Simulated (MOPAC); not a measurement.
# Run report: C₂H₄OSi, excited-state calculation (part 1 of 2)

The run: excited-state calculation of C₂H₄OSi. Method and program: INDO/S, RHF, COSMO solvent water (MOPAC 23.2.5).

The geometry was optimised with PM3.

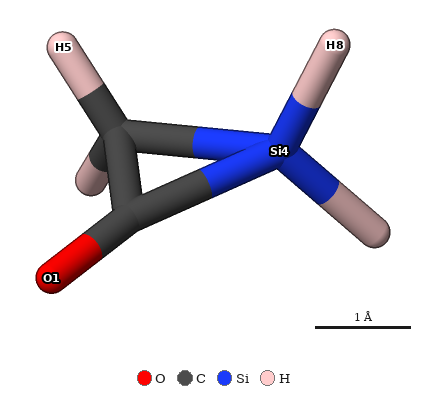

Figure 1. The structure as given in the input (stick view, seen at a tilt; atoms are numbered from 1 in the order of the input).

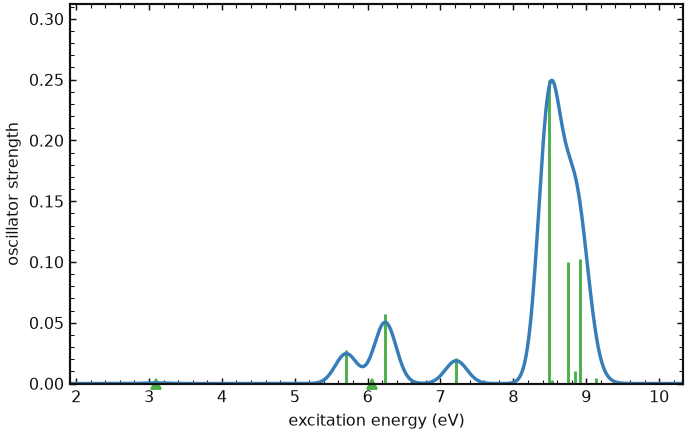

Figure 2. Computed excitations as sticks (degenerate states added up, dark ones marked on the axis), with a Gaussian envelope of 0.35 eV full width at half maximum, scaled to the tallest. Of the 11 states the lowest lies at 3.10 eV (f = 0.001); the strongest line is at 8.49 eV, or 146 nm (f = 0.249).

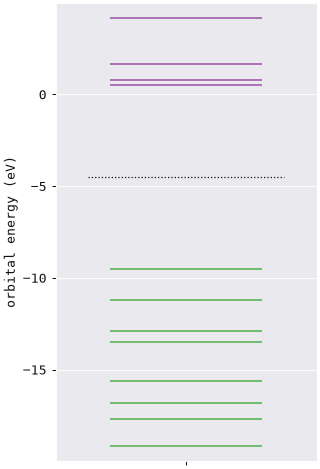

Figure 3. Orbital energies near the frontier; the dotted line parts filled from empty levels, and levels within 0.02 eV of each other stand side by side. Highest filled −9.51 eV, lowest empty 0.53 eV, 10.04 eV apart.

The input and output of the run follow.

Input file (mol.mop)
```
indo eps=78.4 maxci=800 cis 1scf n**2=1.776 wrtci=12 c.i.=20 aux(precision=9) threads=1
C2H4OSi, INDO

O -0.445196 1 0.638637 1 2.078471 1
C -0.273572 1 0.202494 1 0.970184 1
C 0.565934 1 0.675282 1 -0.167948 1
Si -0.407054 1 -0.863986 1 -0.476409 1
H 1.652588 1 0.661149 1 -0.030631 1
H 0.299283 1 1.634707 1 -0.624371 1
H -1.630081 1 -0.803960 1 -1.311724 1
H 0.277955 1 -2.178480 1 -0.475015 1
```

Launched with:
```bash
mopac mol.mop
```

What the program printed
```
MOPAC v23.2.5
INDO CALCULATION RESULTS

 *  INDO       - The INDO Hamiltonian to be used
 *  MAXCI =  800 maximum CI states computed
 *  WRTCI =   12 maximum CI states printed
 *  CIS        - C.I. USES 1 ELECTRON EXCITATIONS ONLY
 *  C.I.=20    - 20 M.O.S TO BE USED IN C.I.
 *  EPS=78.4   - USE COSMO IMPLICIT SOLVATION MODEL
 *  N**2=1.776 - USED IN COSMO-CI
 *  1SCF       - DO 1 SCF AND THEN STOP
 *  THREADS=1  - MULTI-THREADING NOT USED
 *  AUX        - OUTPUT AUXILIARY INFORMATION
 *  WARNING: Specified print options may not behave as expected with INDO
indo eps=78.4 maxci=800 cis 1scf n**2=1.776 wrtci=12 c.i.=20 aux(precision=9) threads=1
 C2H4OSi, INDO

   ATOM   CHEMICAL          X               Y               Z
  NUMBER   SYMBOL      (ANGSTROMS)     (ANGSTROMS)     (ANGSTROMS)

     1       O         -0.44519600  *   0.63863700  *   2.07847100  *
     2       C         -0.27357200  *   0.20249400  *   0.97018400  *
     3       C          0.56593400  *   0.67528200  *  -0.16794800  *
     4      Si         -0.40705400  *  -0.86398600  *  -0.47640900  *
     5       H          1.65258800  *   0.66114900  *  -0.03063100  *
     6       H          0.29928300  *   1.63470700  *  -0.62437100  *
     7       H         -1.63008100  *  -0.80396000  *  -1.31172400  *
     8       H          0.27795500  *  -2.17848000  *  -0.47501500  *

          CARTESIAN COORDINATES

    NO.       ATOM           X           Y           Z

     1         O         -0.4452      0.6386      2.0785
     2         C         -0.2736      0.2025      0.9702
     3         C          0.5659      0.6753     -0.1679
     4        Si         -0.4071     -0.8640     -0.4764
     5         H          1.6526      0.6611     -0.0306
     6         H          0.2993      1.6347     -0.6244
     7         H         -1.6301     -0.8040     -1.3117
     8         H          0.2780     -2.1785     -0.4750

           Empirical Formula: C2 H4 O Si  =     8 atoms

      MOLECULAR POINT GROUP   :   Cs

      RHF CALCULATION, NO. OF DOUBLY OCCUPIED LEVELS = 11

 Summary of symmetry occupancy in each shell:

 SHELL
    1   11
    v    9
 TOTAL  20

                     MOLECULAR ORBITALS

    ROOT NO.    1           2           3           4           5           6

           -42.91710   -34.59077   -22.38661   -19.16521   -17.68202   -16.78541

  S  O   1   0.70061    -0.37237    -0.12948     0.23470    -0.00096     0.44997
 PX  O   1   0.04291     0.01445    -0.04259    -0.12773     0.18187    -0.03281
 PY  O   1  -0.08190     0.04881    -0.09232    -0.02036    -0.13152     0.32251
 PZ  O   1  -0.23226     0.04707    -0.05415     0.25635     0.07843     0.60322

  S  C   2   0.52404     0.21310     0.32024    -0.26649    -0.00053    -0.15557
 PX  C   2  -0.00203     0.14699    -0.07803    -0.14433     0.24429     0.12949
 PY  C   2   0.12527    -0.04166    -0.20581    -0.14848    -0.17617    -0.02998
 PZ  C   2   0.21081    -0.40459    -0.15966     0.08397     0.10858    -0.34417

  S  C   3   0.23156     0.58502    -0.34359     0.04018     0.00044     0.02104
 PX  C   3  -0.05538    -0.07608    -0.28523     0.15830     0.44576    -0.16016
 PY  C   3  -0.02062    -0.07133    -0.32120     0.04419    -0.31863    -0.18980
 PZ  C   3   0.09261     0.05626     0.12463    -0.29355     0.19507     0.06127

  S Si   4   0.13032     0.30108     0.39631     0.52923     0.00135    -0.08825
 PX Si   4   0.02500     0.09872    -0.05062    -0.05993     0.26050     0.10093
 PY Si   4   0.08261     0.18851     0.02456    -0.20130    -0.18995     0.17345
 PZ Si   4   0.07872     0.08419     0.15706    -0.19583     0.11430     0.05767

  S  H   5   0.08647     0.24304    -0.35032     0.10890     0.38696    -0.10349

  S  H   6   0.08645     0.24315    -0.35077     0.11092    -0.38512    -0.10686

  S  H   7   0.01775     0.05738     0.14930     0.34661    -0.20791    -0.12070

  S  H   8   0.01776     0.05733     0.14974     0.34625     0.21072    -0.11951

    ROOT NO.    7           8           9          10          11          12

           -15.59867   -13.48346   -12.91339   -11.21510    -9.50941     0.53176

  S  O   1  -0.01480     0.00023     0.00049     0.02898    -0.00222    -0.00032
 PX  O   1   0.39812     0.01089     0.64051    -0.15104     0.44458    -0.37465
 PY  O   1   0.45735    -0.00580    -0.45877    -0.06544     0.55002     0.26982
 PZ  O   1  -0.15970     0.00471     0.27997     0.24642    -0.11327    -0.16348

  S  C   2  -0.08245     0.00028    -0.00104     0.19772     0.09479     0.00035
 PX  C   2   0.30772     0.00469     0.31471     0.02141    -0.25620     0.63630
 PY  C   2   0.41170    -0.00286    -0.22591    -0.10037    -0.34400    -0.45836
 PZ  C   2  -0.02899     0.00118     0.13793    -0.21155     0.02043     0.27932

  S  C   3  -0.03639    -0.00023     0.00036    -0.10938    -0.11649     0.00078
 PX  C   3  -0.10033    -0.25635    -0.15936     0.12308     0.16926    -0.03267
 PY  C   3   0.03760     0.18540     0.11214     0.43848     0.07891     0.02303
 PZ  C   3   0.29121    -0.11182    -0.07079     0.43734    -0.25552    -0.01329

  S Si   4   0.11244    -0.00050     0.00039    -0.10363     0.08542    -0.00101
 PX Si   4  -0.05968     0.42250    -0.08957    -0.38480    -0.12285     0.05055
 PY Si   4  -0.23722    -0.30612     0.06707    -0.34837     0.04578    -0.03650
 PZ Si   4  -0.25662     0.18750    -0.04109     0.30096     0.35439     0.02163

  S  H   5  -0.07024    -0.25587    -0.16259     0.10032     0.08604    -0.12705

  S  H   6  -0.07038     0.25618     0.16136     0.10156     0.08505     0.12642

  S  H   7   0.21142    -0.47351     0.10481     0.08910    -0.08599     0.12084

  S  H   8   0.21034     0.47384    -0.10558     0.08512    -0.08814    -0.11945

    ROOT NO.   13          14          15          16          17          18

             0.76118     1.65270     4.18528     4.25586     4.84287     7.11642

  S  O   1   0.03608     0.05818     0.00012    -0.05076     0.10253    -0.00002
 PX  O   1  -0.03428    -0.00910     0.04518     0.02058     0.07146     0.02040
 PY  O   1  -0.09465    -0.09626    -0.03400     0.08301    -0.02889    -0.01444
 PZ  O   1  -0.07920    -0.13670     0.02007     0.09361    -0.20932     0.00887

  S  C   2  -0.28016    -0.32173     0.00070     0.16506    -0.41829     0.00013
 PX  C   2   0.11895     0.12441    -0.12274    -0.16261    -0.23979    -0.06961
 PY  C   2   0.18905     0.19588     0.09457    -0.17543    -0.29316     0.04896
 PZ  C   2   0.04175     0.03552    -0.05697     0.07224     0.06083    -0.02996

  S  C   3  -0.07063     0.33413    -0.01195     0.53151     0.22537     0.00021
 PX  C   3   0.01050    -0.07811    -0.00138     0.08470    -0.02432     0.54159
 PY  C   3   0.09992    -0.24341    -0.00221     0.08821     0.27027    -0.39321
 PZ  C   3   0.13995    -0.22208    -0.00103    -0.04986     0.50251     0.23758

  S Si   4   0.61569    -0.14441    -0.00041    -0.00286     0.02467    -0.00058
 PX Si   4  -0.11262    -0.34078     0.57294    -0.12778     0.20963    -0.03865
 PY Si   4  -0.06632    -0.11706    -0.40407    -0.37728     0.33617     0.02473
 PZ Si   4   0.15207     0.59322     0.25097    -0.28766     0.08446    -0.01702

  S  H   5   0.01449    -0.13948    -0.02564    -0.37524    -0.14722    -0.49079

  S  H   6   0.01532    -0.13994     0.04172    -0.37471    -0.14455     0.49305

  S  H   7  -0.44492     0.14755     0.45688    -0.17759     0.13128    -0.01502

  S  H   8  -0.44702     0.14228    -0.45092    -0.19377     0.12725     0.01382

    ROOT NO.   19          20

             8.43689    13.05766

  S  O   1  -0.07441    -0.26792
 PX  O   1  -0.05089    -0.06432
 PY  O   1   0.01639     0.18383
 PZ  O   1   0.14325     0.44993

  S  C   2   0.18170     0.10046
 PX  C   2   0.21683    -0.17264
 PY  C   2   0.30497     0.17894
 PZ  C   2   0.00629     0.68551

  S  C   3  -0.03238     0.07771
 PX  C   3   0.42049    -0.17387
 PY  C   3   0.43403    -0.10662
 PZ  C   3  -0.23824     0.22045

  S Si   4   0.11330     0.05813
 PX Si   4   0.17542    -0.00167
 PY Si   4   0.35157     0.10071
 PZ Si   4   0.17687     0.16880

  S  H   5  -0.28472     0.05700

  S  H   6  -0.28110     0.05663

  S  H   7   0.09064     0.02554

  S  H   8   0.09064     0.02563

 Reference determinate nber   1 is ALPHA 1 -  11
 SINGLE excitations FROM orbs   2 to  11 INTO orbs  12 to  20

 CI excitations=   91:        = 91
 The lowest   91 spin-adapted configurations of multiplicity=  1
     sym   eV   cm**-1 -dets- dipole oscilator X FRAG ....Excitations named from first reference determinate
                       tot  #  Debye  strength

   1      0.000      0.  1  1  5.4695 0.000000 0  0 (    )->(       )
   2      3.211  25902.  1  1  5.0789 0.001442 1  1 (  11)->(  12   )
   3      6.319  50969.  1  1  5.2810 0.103541 1  1 (  11)->(  13   )
   4      6.354  51247.  1  1 11.7754 0.000510 1  1 (  10)->(  12   )
   5      6.748  54423.  1  1  2.5914 0.157119 1  1 (  11)->(  14   )
   6      7.463  60193.  1  1  6.6354 0.006778 1  1 (  10)->(  13   )
   7      9.231  74453.  1  1  4.4741 0.460452 1  1 (  10)->(  14   )
   8      9.237  74504.  1  1  3.2591 0.078676 1  1 (  11)->(  16   )
   9      9.247  74583.  1  1  2.9382 0.069225 1  1 (  11)->(  17   )
  10      9.291  74938.  1  1  3.1695 0.567182 1  1 (   9)->(  12   )
  11      9.390  75734.  1  1  7.0144 0.008367 1  1 (   7)->(  12   )
  12      9.403  75839.  1  1  6.1783 0.028222 1  1 (  11)->(  15   )
  13      9.444  76169.  1  1  7.0992 0.000960 1  1 (   9)->(  13   )
  14      9.804  79076.  1  1 15.0164 0.118132 1  1 (   8)->(  12   )
  15      9.812  79137.  1  1  4.6403 0.007101 1  1 (   9)->(  14   )
  16     10.108  81528.  1  1  7.3773 0.027648 1  1 (   8)->(  14   )
  17     10.224  82466.  1  1  5.5046 0.082195 1  1 (  10)->(  16   )
  18     10.265  82796.  1  1  7.1116 0.144186 1  1 (   8)->(  13   )
  19     10.421  84049.  1  1  5.7317 0.055067 1  1 (  10)->(  15   )
  20     10.527  84909.  1  1  2.4572 0.011726 1  1 (   6)->(  12   )
  21     11.464  92466.  1  1  8.0658 0.216128 1  1 (  10)->(  17   )
  22     11.742  94706.  1  1  6.7652 0.031320 1  1 (  11)->(  18   )
  23     12.240  98724.  1  1  3.9309 0.032242 1  1 (   7)->(  13   )
  24     12.298  99193.  1  1  2.0070 0.010015 1  1 (   9)->(  17   )
  25     12.334  99477.  1  1  7.9115 0.034161 1  1 (  10)->(  18   )
  26     12.515 100937.  1  1  0.6596 0.140525 1  1 (   7)->(  14   )
  27     12.582 101482.  1  1  4.0011 0.032960 1  1 (   9)->(  16   )
  28     13.144 106017.  1  1  9.6789 0.041650 1  1 (   8)->(  16   )
  29     13.206 106512.  1  1  3.3990 0.076643 1  1 (  11)->(  19   )
  30     13.301 107279.  1  1  8.1496 0.004072 1  1 (   9)->(  15   )
  31     13.355 107719.  1  1  7.3865 0.036344 1  1 (   6)->(  13   )
  32     13.533 109153.  1  1 11.9735 0.087636 1  1 (   8)->(  17   )
  33     13.617 109826.  1  1  5.5696 0.346962 1  1 (   8)->(  15   )
  34     13.744 110850.  1  1 11.5740 0.066121 1  1 (   5)->(  12   )
  35     13.831 111557.  1  1  5.2396 0.041865 1  1 (   6)->(  14   )
  36     14.034 113189.  1  1  6.8710 0.071533 1  1 (  10)->(  19   )
  37     14.067 113456.  1  1  8.2546 0.043707 1  1 (   5)->(  13   )
  38     14.148 114114.  1  1  5.2349 0.000121 1  1 (   5)->(  14   )
  39     14.629 117989.  1  1 12.7161 0.156963 1  1 (   4)->(  12   )
  40     15.320 123564.  1  1  3.5148 0.006003 1  1 (   7)->(  16   )
  41     15.460 124694.  1  1  4.5018 0.070523 1  1 (   7)->(  17   )
  42     15.497 124991.  1  1  4.4758 0.078115 1  1 (   7)->(  15   )
  43     15.535 125300.  1  1  4.8863 0.043051 1  1 (   4)->(  13   )
  44     15.581 125673.  1  1  6.6025 0.036942 1  1 (   9)->(  18   )
  45     16.027 129269.  1  1  5.1306 0.102707 1  1 (   4)->(  14   )
  46     16.087 129749.  1  1  5.2179 0.123532 1  1 (  11)->(  20   )
  47     16.308 131537.  1  1  3.3594 0.012126 1  1 (   9)->(  19   )
  48     16.352 131890.  1  1  2.5913 0.056976 1  1 (   6)->(  17   )
  49     16.352 131892.  1  1 12.3852 0.090704 1  1 (   8)->(  18   )
  50     16.548 133469.  1  1  4.7521 0.051231 1  1 (   6)->(  16   )
  51     16.807 135559.  1  1  7.4085 0.001103 1  1 (   5)->(  17   )
  52     16.943 136656.  1  1  4.6925 0.104552 1  1 (   5)->(  16   )
  53     17.007 137172.  1  1  8.5360 0.040927 1  1 (   6)->(  15   )
  54     17.074 137715.  1  1 11.0260 0.242318 1  1 (   8)->(  19   )
  55     17.637 142254.  1  1 11.3253 0.130428 1  1 (   3)->(  12   )
  56     17.724 142956.  1  1  7.6072 0.007205 1  1 (   5)->(  15   )
  57     17.834 143839.  1  1  7.3177 0.009838 1  1 (   7)->(  18   )
  58     18.846 152008.  1  1  7.8219 0.051794 1  1 (   4)->(  16   )
  59     18.943 152789.  1  1  8.0483 0.002407 1  1 (   3)->(  13   )
  60     18.997 153221.  1  1  3.2690 0.027673 1  1 (   9)->(  20   )
  61     19.054 153682.  1  1  3.4312 0.031010 1  1 (   4)->(  15   )
  62     19.116 154180.  1  1 11.8816 0.042374 1  1 (  10)->(  20   )
  63     19.180 154696.  1  1  4.3200 0.063332 1  1 (   7)->(  19   )
  64     19.210 154942.  1  1  4.9856 0.007859 1  1 (   3)->(  14   )
  65     19.238 155166.  1  1  7.2046 0.039192 1  1 (   6)->(  18   )
  66     19.533 157543.  1  1  9.9024 0.022649 1  1 (   4)->(  17   )
  67     20.022 161485.  1  1  6.1516 0.147229 1  1 (   5)->(  18   )
  68     20.349 164123.  1  1  5.9579 0.040084 1  1 (   5)->(  19   )
  69     20.472 165121.  1  1  4.0490 0.062833 1  1 (   6)->(  19   )
  70     21.524 173601.  1  1 10.9332 0.020963 1  1 (   4)->(  18   )
  71     21.691 174954.  1  1  7.1763 0.065308 1  1 (   3)->(  17   )
  72     21.909 176707.  1  1  4.4615 0.015681 1  1 (   3)->(  16   )
  73     22.186 178946.  1  1 15.1705 0.000762 1  1 (   8)->(  20   )
  74     22.201 179065.  1  1  7.1645 0.015445 1  1 (   7)->(  20   )
  75     22.228 179283.  1  1  7.4334 0.003908 1  1 (   3)->(  15   )
  76     22.952 185123.  1  1  9.1178 0.030075 1  1 (   4)->(  19   )
  77     23.965 193291.  1  1  6.0442 0.117639 1  1 (   3)->(  18   )
  78     24.248 195570.  1  1  2.5788 0.068792 1  1 (   6)->(  20   )
  79     25.366 204590.  1  1 11.6372 0.029225 1  1 (   5)->(  20   )
  80     25.802 208110.  1  1  5.7393 0.000814 1  1 (   3)->(  19   )
  81     27.297 220165.  1  1 12.8777 0.098331 1  1 (   4)->(  20   )
  82     29.261 236005.  1  1  9.5210 0.029023 1  1 (   2)->(  12   )
  83     30.273 244166.  1  1 11.3901 0.007960 1  1 (   3)->(  20   )
  84     30.922 249405.  1  1  6.9833 0.005446 1  1 (   2)->(  13   )
  85     31.456 253712.  1  1  3.4728 0.013870 1  1 (   2)->(  14   )
  86     34.013 274332.  1  1  2.7759 0.009863 1  1 (   2)->(  16   )
  87     34.322 276826.  1  1  5.4556 0.006307 1  1 (   2)->(  17   )
  88     34.378 277279.  1  1  6.6966 0.017655 1  1 (   2)->(  15   )
  89     36.323 292964.  1  1  5.2452 0.008691 1  1 (   2)->(  18   )
  90     38.037 306790.  1  1  4.1203 0.098657 1  1 (   2)->(  19   )
  91     42.792 345142.  1  1  9.5910 0.025832 1  1 (   2)->(  20   )
```

Timing: the MOPAC run behind this (8 atoms in its input) took 0.04 s on one thread of Intel Xeon 6975P-C (Granite Rapids). The host was shared with other jobs.
